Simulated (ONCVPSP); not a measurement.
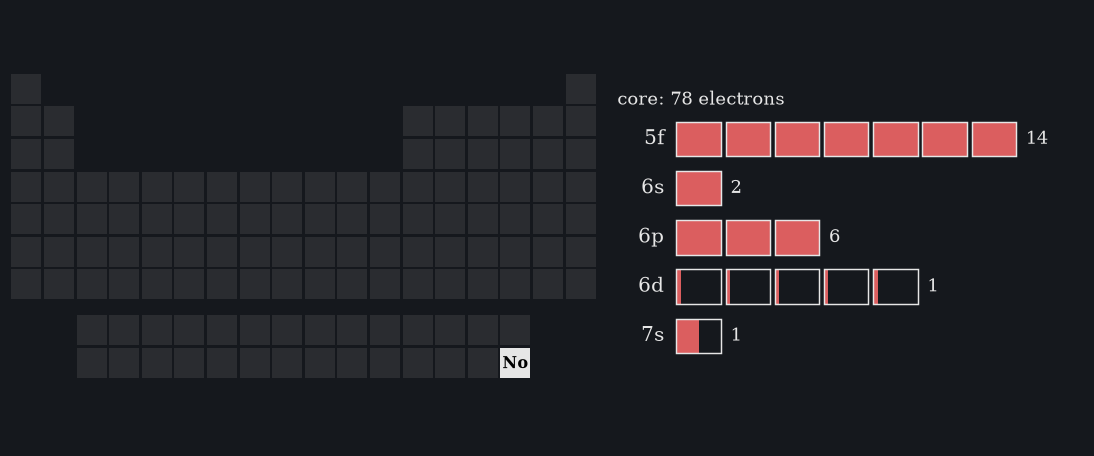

Left, the place of nobelium in the periodic table; right, the valence shells of the reference configuration: a box for each of the 2l + 1 orbitals, shaded by the share of the shell that is filled, with the electron count at the right.

No: pseudopotential generation

System: nobelium (No, Z = 102), core [Xe] 4f14 5d10, reference valence 5f14 6s2 6p6 6d1 7s1, valence charge 24.
Method: ONCV potential, BLYP, non-relativistic, made with ONCVPSP 4.0.1.

**Summary**

- outcome: generated, with a ghost state
- cutoffs needed: 94 Ha and 106 Ha (the cutoffs at which the residual kinetic energy of the hardest occupied pseudo-wave falls to 1 and 0.1 mHa per electron)
- ghost test: GHOST(-) flagged for s at -489.8 eV, p at -190.5 eV, d at -177.8 eV; GHOST(+) flagged for s at 50.5 eV
- configuration tests: 2 of 4 tests not solved
- rms error of d²Exc/dni dnj: 3.20 mHa without and 2.42 mHa with the model core
- largest excitation error among the tests solved: +3.0 meV (all-electron minus pseudo) for 5f14 6s2 6p6 6d0 7s1
- clearest signs, in the scattering phases, of states that the all-electron atom lacks: s near 1.9 Ha
- range over which the phases arctan(r R′/R) at the test radius agree within 0.05 rad (a looser test near the poles than one of phase shifts): s: up to about 1.7 Ha; p: up to about 3.9 Ha; d: up to about 4.5 Ha; f: over the whole range computed
- hardware: 1 CPU thread, shared host
- wall time: 6.5 s

**Remarks**

The potential has a bound ghost state, so it can't be used as it stands. Warnings of the program, in the generation or the tests: psatom: WARNING lschvkbb convergence error n,l,iter= 3 2 3.

**Input file**
```
# ATOM AND REFERENCE CONFIGURATION
# atsym  z   nc   nv     iexc    psfile
  No 102.00   13    5  -106131      upf
#
#   n    l    f
    1    0    2.00
    2    0    2.00
    2    1    6.00
    3    0    2.00
    3    1    6.00
    3    2   10.00
    4    0    2.00
    4    1    6.00
    4    2   10.00
    4    3   14.00
    5    0    2.00
    5    1    6.00
    5    2   10.00
    5    3   14.00
    6    0    2.00
    6    1    6.00
    6    2    1.00
    7    0    1.00
#
# PSEUDOPOTENTIAL AND OPTIMIZATION
# lmax
    3
#
#   l,   rc,      ep,       ncon, nbas, qcut
    0    2.70    0.00    4    7    5.40
    1    1.85    0.00    4    8    3.60
    2    4.00    0.00    4    9    4.70
    3    1.10    0.00    4    8   15.80
#
# LOCAL POTENTIAL
# lloc, lpopt,  rc(5),   dvloc0
    3    5    1.10    0.00
#
# VANDERBILT-KLEINMAN-BYLANDER PROJECTORs
# l, nproj, debl
    0    2    2.90
    1    2    1.80
    2    2    2.70
    3    0    0.60
#
# MODEL CORE CHARGE
# icmod, fcfact, rcfact
    3    4.00    1.75
#
# LOG DERIVATIVE ANALYSIS
# epsh1, epsh2, depsh
   -3.00    5.00    0.02
#
# OUTPUT GRID
# rlmax, drl
    6.00    0.01
#
# TEST CONFIGURATIONS
# ncnf
    4
# nvcnf
#   n    l    f
    5
    5    3   14.00
    6    0    2.00
    6    1    6.00
    6    2    0.00
    7    0    1.00
#
    5
    5    3   14.00
    6    0    2.00
    6    1    6.00
    6    2    0.00
    7    0    0.00
#
    5
    5    3   14.00
    6    0    2.00
    6    1    6.00
    6    2    0.50
    7    0    1.50
#
    6
    5    3   14.00
    6    0    2.00
    6    1    6.00
    6    2    0.00
    7    0    0.00
    7    1    1.00
#
```

The log's header says scalar-relativistic, as this program prints it for non-relativistic runs too.

Run as:
```bash
oncvpspnr.x < No.dat > No.out
```

**The program's output (extracts)**
```
ONCVPSP  (Optimized Norm-Conservinng Vanderbilt PSeudopotential)
scalar-relativistic version 4.0.1

#   n    l    f        energy (Ha)
    1    0    2.00    -4.5740078E+03
    2    0    2.00    -8.0966908E+02
    2    1    6.00    -7.8614178E+02
    3    0    2.00    -2.1059301E+02
    3    1    6.00    -1.9880539E+02
    3    2   10.00    -1.7676449E+02
    4    0    2.00    -5.5596386E+01
    4    1    6.00    -4.9950121E+01
    4    2   10.00    -3.9363353E+01
    4    3   14.00    -2.4527932E+01
    5    0    2.00    -1.1942214E+01
    5    1    6.00    -9.6122902E+00
    5    2   10.00    -5.4578249E+00
    5    3   14.00    -5.1045740E-01
    6    0    2.00    -1.4185023E+00
    6    1    6.00    -8.0288735E-01
    6    2    1.00    -4.2210292E-02
    7    0    1.00    -1.0300182E-01

Reference configufation results
  iterations    29
  all-electron total energy (Ha)   -3.27955070D+04

Begin loop to  construct optimized pseudo wave functions
and semi-local pseudopoentials for all angular momenta

Calculating optimized projector #   1

 for l=   0

    Fraction of norm inside rc  0.979768
    Optimizing pswf for qcut=   5.41 a_B^-1,  ecut=  14.62 Ha
    Residual kinetic energy error=  6.01D-08 Ha

    Energy error per electron        Cutoff
         Ha          eV             Ha
         0.01000     0.27211        4.79
         0.00100     0.02721        7.94
         0.00010     0.00272        9.97
         0.00001     0.00027       11.47

Calculating optimized projector #   2

 for l=   0

    Fraction of norm inside rc  0.079919
    Optimizing pswf for qcut=   5.41 a_B^-1,  ecut=  14.62 Ha
    Residual kinetic energy error=  7.36D-08 Ha

    Energy error per electron        Cutoff
         Ha          eV             Ha
         0.01000     0.27211        1.85
         0.00100     0.02721        6.96
         0.00010     0.00272        9.65
         0.00001     0.00027       11.56

   Wellstate for l =  1  n =  7
     eigenvalue =   0.9971
     asymptotic potential =   1.4971
     half-point radius =  2.8832

Calculating optimized projector #   1

 for l=   1

    Fraction of norm inside rc  0.650896
    Optimizing pswf for qcut=   3.59 a_B^-1,  ecut=   6.45 Ha
    Residual kinetic energy error=  6.69D-03 Ha

    Energy error per electron        Cutoff
         Ha          eV             Ha
         0.01000     0.27211        4.55
         0.00100     0.02721       47.04
         0.00010     0.00272       60.22
         0.00001     0.00027       79.93

Calculating optimized projector #   2

 for l=   1

    Fraction of norm inside rc  0.169391
    Optimizing pswf for qcut=   3.59 a_B^-1,  ecut=   6.45 Ha
    Residual kinetic energy error=  1.21D-02 Ha

    Energy error per electron        Cutoff
         Ha          eV             Ha
         0.01000     0.27211        7.26
         0.00100     0.02721       19.62
         0.00010     0.00272       50.48
         0.00001     0.00027       63.33

   Wellstate for l =  2  n = 10
     eigenvalue =   2.6578
     asymptotic potential =   3.1578
     half-point radius =  6.3730

Calculating optimized projector #   1

 for l=   2

    Fraction of norm inside rc  0.662461
    Optimizing pswf for qcut=   4.70 a_B^-1,  ecut=  11.04 Ha
    Residual kinetic energy error=  3.33D-09 Ha

    Energy error per electron        Cutoff
         Ha          eV             Ha
         0.01000     0.27211        3.88
         0.00100     0.02721        5.46
         0.00010     0.00272        6.77
         0.00001     0.00027        7.98

Calculating optimized projector #   2

 for l=   2

    Fraction of norm inside rc  0.254579
    Optimizing pswf for qcut=   4.70 a_B^-1,  ecut=  11.04 Ha
    Residual kinetic energy error=  6.04D-07 Ha

    Energy error per electron        Cutoff
         Ha          eV             Ha
         0.01000     0.27211        6.75
         0.00100     0.02721        8.33
         0.00010     0.00272        9.14
         0.00001     0.00027        9.98

Calculating optimized projector #   1

 for l=   3

    Fraction of norm inside rc  0.693401
    Optimizing pswf for qcut=  15.81 a_B^-1,  ecut= 125.00 Ha
    Residual kinetic energy error=  8.49D-07 Ha

    Energy error per electron        Cutoff
         Ha          eV             Ha
         0.01000     0.27211       78.89
         0.00100     0.02721       93.95
         0.00010     0.00272      106.39
         0.00001     0.00027      115.21

Construct Vanderbilt / Kleinmman-Bylander projectors

B matrix Hermiticity error, ll=   0
   1   2    2.2936E-09

  Orthonormal projector coefficients  2.0450E+01  1.1299E+00

B matrix Hermiticity error, ll=   1
   1   2    6.7233E-08

  Orthonormal projector coefficients  1.7620E+01  2.3654E+00

B matrix Hermiticity error, ll=   2
   1   2    9.7148E-08

  Orthonormal projector coefficients  5.8535E+00 -2.8131E+00

Model core correction analysis
  based on d2Exc/dn_idn_j

d2excae - all-electron derivatives

   -1.608922D-02   -9.522810D-03   -7.441437D-03   -1.822332D-03
   -6.456113D-04
   -9.522717D-03   -1.930669D-02   -1.784156D-02   -6.035225D-03
   -1.373404D-03
   -7.441349D-03   -1.784152D-02   -1.803374D-02   -8.226032D-03
   -2.396238D-03
   -1.822289D-03   -6.035116D-03   -8.225871D-03   -1.430553D-02
   -1.498174D-02
   -6.455494D-04   -1.373175D-03   -2.395544D-03   -1.497479D-02
   -2.248981D-02

d2excps - pseudofunction derivatives with no core correction

   -2.854995D-02   -1.581685D-02   -1.019495D-02   -1.945265D-03
   -1.011420D-03
   -1.581690D-02   -1.741227D-02   -1.671304D-02   -5.653688D-03
   -1.335594D-03
   -1.019490D-02   -1.671289D-02   -1.839042D-02   -8.374444D-03
   -2.347498D-03
   -1.945222D-03   -5.653554D-03   -8.374287D-03   -1.466297D-02
   -1.504220D-02
   -1.011368D-03   -1.335260D-03   -2.346810D-03   -1.503530D-02
   -2.247353D-02

rms 2nd derivative error    3.204403E-03

rmatch, rhocmatch    0.8833   24.2259

Teter function model core charge with specified parameters

d2excps - pseudofunction derivatives with core correction

   -1.622493D-02   -9.315293D-03   -6.532682D-03   -1.507330D-03
   -6.417725D-04
   -9.315286D-03   -1.183569D-02   -1.204664D-02   -4.742627D-03
   -1.101876D-03
   -6.532650D-03   -1.204658D-02   -1.402622D-02   -7.339996D-03
   -2.182178D-03
   -1.507289D-03   -4.742464D-03   -7.339764D-03   -1.427137D-02
   -1.499847D-02
   -6.417105D-04   -1.101643D-03   -2.181484D-03   -1.499156D-02
   -2.244557D-02

rms 2nd derivative error    2.417833E-03

Pseudoatom total energy -207.758344

Diagnostic tests using Vanderbilt-Kleinman-Bylander pseudopotentials
  1 or more projectors used as specified by nproj input data

   l    rcore       rmatch      e in        delta e   norm test  slope test

   0   2.7033808   2.7854613  -1.4185023   0.0000000   1.0000002   1.0000002
   0   2.7033808   2.7854613  -0.1030018   0.0000000   1.0000000   1.0000000

   1   1.8545325   1.9108401  -0.8028873   0.0000000   1.0000000   1.0000000
   1   1.8545325   1.9108401   0.9971127  -0.0000002   1.0000001   1.0000001

   2   4.0121203   4.1339370  -0.0422103  -0.0000000   1.0000000   0.9999999
   2   4.0121203   4.1339370   2.6577897   0.0000001   0.9999996   0.9999996

   3   1.1020724   1.1355337  -0.5104574  -0.0000001   1.0000000   0.9999999

 Testing for bound ghosts
   n   l    E NL Schr. Eq   E Basis Diag.   E Cutoff

       0                      -18.000304     26.17  WARNING - GHOST(-)
   1   0       -1.418502       -1.417873     26.17
   2   0       -0.103002       -0.087505     26.17

       1                       -7.000353     87.94  WARNING - GHOST(-)
   2   1       -0.802887       -0.802633     87.94

       2                       -6.534633     27.52  WARNING - GHOST(-)
   3   2       -0.042210       -0.041499     27.52

 Testing for highly-localized positive-energy ghosts
       l    <radius>/rc     E Basis Diag.   E Cutoff

       0        0.558818        1.856604     26.17  WARNING - GHOST(+)

Test configuration 0

   n   l     f        eae           eps        diff
   1   0  2.0000-4574.00776703
   2   0  2.0000 -809.66908463
   2   1  6.0000 -786.14177830
   3   0  2.0000 -210.59300665
   3   1  6.0000 -198.80538500
   3   2 10.0000 -176.76449126
   4   0  2.0000  -55.59638564
   4   1  6.0000  -49.95012085
   4   2 10.0000  -39.36335255
   4   3 14.0000  -24.52793157
   5   0  2.0000  -11.94221388
   5   1  6.0000   -9.61229017
   5   2 10.0000   -5.45782485
   5   3 14.0000   -0.51045740   -0.51045752   -1.17D-07
   6   0  2.0000   -1.41850233   -1.41850230    3.16D-08
   6   1  6.0000   -0.80288735   -0.80288733    1.55D-08
   6   2  1.0000   -0.04221029   -0.04221030   -4.66D-09
   7   0  1.0000   -0.10300182   -0.10300182    0.00D+00

    Total energies and differences
      AE_ref= -3.27955070D+04  AE_tst= -3.27955070D+04  dif=  0.00D+00
      PS_ref= -2.07758344D+02  PS_tst= -2.07758344D+02  dif= -2.84D-14
      PSP excitation error=  2.84D-14

Test configuration 1

   n   l     f        eae           eps        diff
   1   0  2.0000-4574.28632267
   2   0  2.0000 -809.94843523
   2   1  6.0000 -786.42115035
   3   0  2.0000 -210.87176621
   3   1  6.0000 -199.08415740
   3   2 10.0000 -177.04340006
   4   0  2.0000  -55.87522281
   4   1  6.0000  -50.22895857
   4   2 10.0000  -39.64220467
   4   3 14.0000  -24.80670844
   5   0  2.0000  -12.22152720
   5   1  6.0000   -9.89170516
   5   2 10.0000   -5.73754645
   5   3 14.0000   -0.79042123   -0.78778366    2.64D-03
   6   0  2.0000   -1.69717417   -1.69564762    1.53D-03
   6   1  6.0000   -1.07722786   -1.07671465    5.13D-04
   7   0  1.0000   -0.29375057   -0.29361639    1.34D-04

    Total energies and differences
      AE_ref= -3.27955070D+04  AE_tst= -3.27953573D+04  dif=  1.50D-01
      PS_ref= -2.07758344D+02  PS_tst= -2.07608828D+02  dif=  1.50D-01
      PSP excitation error=  1.09D-04

Test configuration 2

psatom: WARNING lschvkbb convergence error n,l,iter=   3   2   3
ea(ii),et,emin,emax -4.221030E-02 -4.643133E-02 -4.643133E-02 -4.643133E-02
run_config: WARNING for fully non-local PS atom, stg. 1
 WARNING no output for configuration 3

Test configuration 3

   n   l     f        eae           eps        diff
   1   0  2.0000-4574.03168632
   2   0  2.0000 -809.69352326
   2   1  6.0000 -786.16620319
   3   0  2.0000 -210.61728740
   3   1  6.0000 -198.82966786
   3   2 10.0000 -176.78882699
   4   0  2.0000  -55.62069618
   4   1  6.0000  -49.97443103
   4   2 10.0000  -39.38766893
   4   3 14.0000  -24.55222448
   5   0  2.0000  -11.96676408
   5   1  6.0000   -9.63688214
   5   2 10.0000   -5.48254957
   5   3 14.0000   -0.53540773   -0.53412117    1.29D-03
   6   0  2.0000   -1.44326943   -1.44257754    6.92D-04
   6   1  6.0000   -0.82628352   -0.82611163    1.72D-04
   6   2  0.5000   -0.05477776   -0.05474571    3.20D-05
   7   0  1.5000   -0.10969239   -0.10966608    2.63D-05

    Total energies and differences
      AE_ref= -3.27955070D+04  AE_tst= -3.27955360D+04  dif= -2.90D-02
      PS_ref= -2.07758344D+02  PS_tst= -2.07787366D+02  dif= -2.90D-02
      PSP excitation error= -6.02D-07

Test configuration 4

psatom: WARNING lschvkbb convergence error n,l,iter=   3   2   3
ea(ii),et,emin,emax -4.221030E-02 -4.643133E-02 -4.643133E-02 -4.643133E-02
run_config: WARNING for fully non-local PS atom, stg. 1
 WARNING no output for configuration 5
```

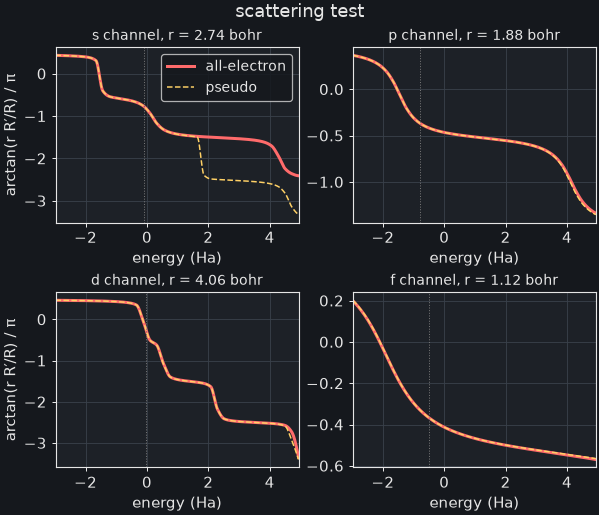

Unwrapped phase arctan(r R′/R) in units of π against energy, all-electron (solid) and pseudo (dashed); the pseudo phase is matched to the all-electron one at the reference energy. Here R(r) is the radial function. A near-vertical step is a level narrower than the spacing of the points behind the curves. The dotted line marks the reference energy of the channel.

- First channel to depart above its reference energy: the s channel: its phase error passes 0.05 rad 1.8 Ha above its reference energy, against 4.5 Ha for d.
- Ghost states: Going away from the reference energies, the phases part by more than π/2 in: s at about 1.8 Ha (above its reference energy, pseudo phase lower, at the flagged ghost). Such a step is either a state that only one of the two atoms has or an ordinary level shifted in energy. The separate test gives: GHOST(-) flagged for s at -489.8 eV, p at -190.5 eV, d at -177.8 eV; GHOST(+) flagged for s at 50.5 eV. The bound ghosts lie below the range of the plot.
- Range over which the phases agree within 0.05 rad: s: up to about 1.7 Ha; p: up to about 3.9 Ha; d: up to about 4.5 Ha; f: over the whole range drawn.

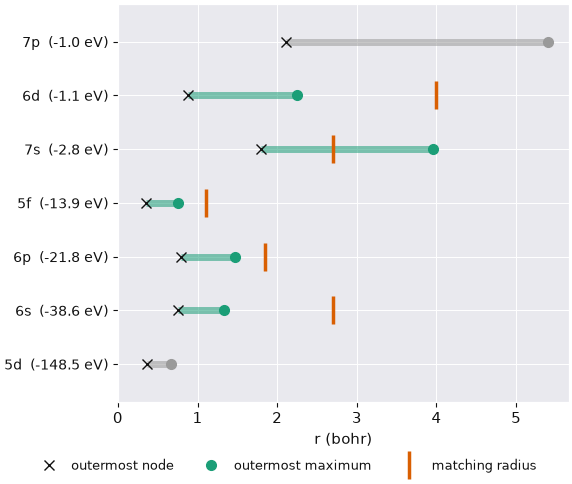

Outer shells of the all-electron reference atom: each bar runs from the outermost node (or the nucleus) to the outermost maximum of u(r); the tick is the radius chosen for the pseudo-wave. Shells without a tick have no pseudo-wave of their own. Levels, nodes and maxima are from ld1.x, non-relativistic.

- Radii against the shells: 6s: 2.70 bohr, outside the maximum; 6p: 1.85 bohr, outside the maximum; 5f: 1.10 bohr, outside the maximum; 7s: 2.70 bohr, between node and maximum; 6d: 4.00 bohr, outside the maximum.

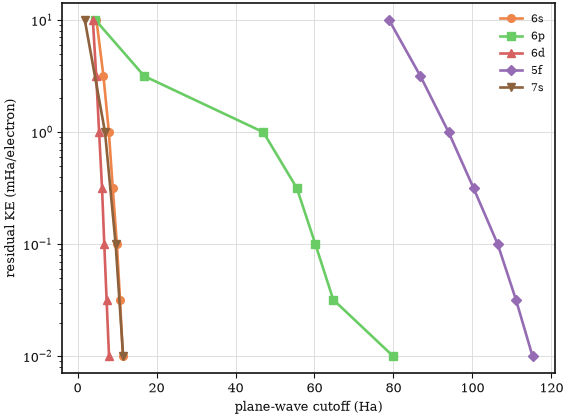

Residual kinetic energy of the pseudo-waves (the first of each channel, and further valence shells) beyond the plane-wave cutoff, as the generator prints it.

- Hardest wave at 1 mHa per electron: 5f, with rc = 1.10 bohr and qcut = 15.8 1/bohr. The optimisation minimises, but can't always remove, the kinetic energy above qcut²/2 = 124.8 Ha, and a larger rc would as a rule soften the wave at some cost in transferability.
- Cutoffs for 1 mHa per electron: 5f: 94 Ha; 6p: 47 Ha; 6s: 7.9 Ha; 7s: 7.0 Ha; 6d: 5.5 Ha.
- Cutoffs for the occupied states: 94 Ha for 1 mHa and 106 Ha for 0.1 mHa per electron. The first is set by 5f. The potential isn't sound: its ghost test gives GHOST(-) flagged for s at -489.8 eV, p at -190.5 eV, d at -177.8 eV; GHOST(+) flagged for s at 50.5 eV.

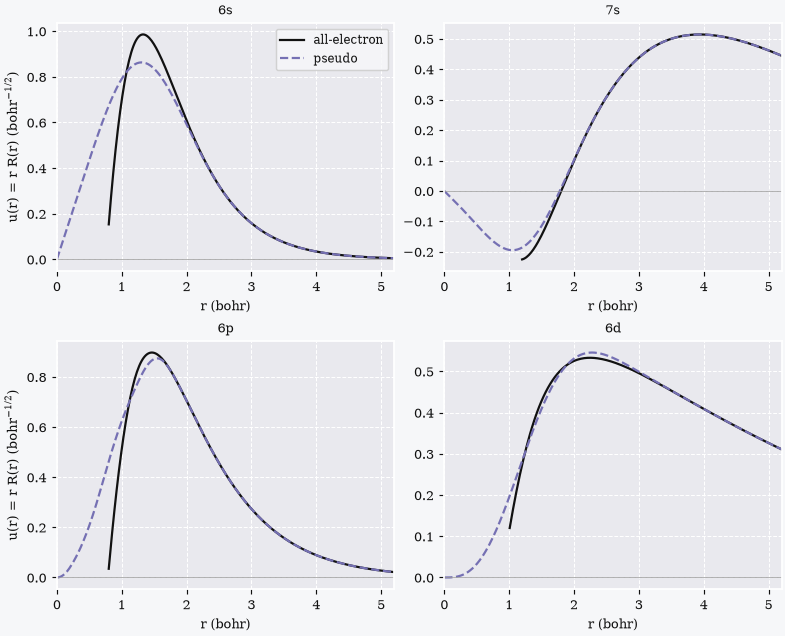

Pseudo-waves (dashed) against the all-electron radial functions (solid). The innermost oscillations of some all-electron curves aren't drawn. Reference configuration 5f14 6s2 6p6 6d1 7s1.

- Matching radii: 6s at 2.70 bohr; 7s at 2.70 bohr; 6p at 1.85 bohr; 6d at 4.00 bohr. The curves merge smoothly, so the plot gives these only roughly.
- Nodes of the pseudo-waves: 6s has no node; 7s has a node at about 1.8 bohr; 6p has no node; 6d has no node. A node in 7s is expected, since a lower shell of the same l is also in the valence and the two must stay orthogonal.
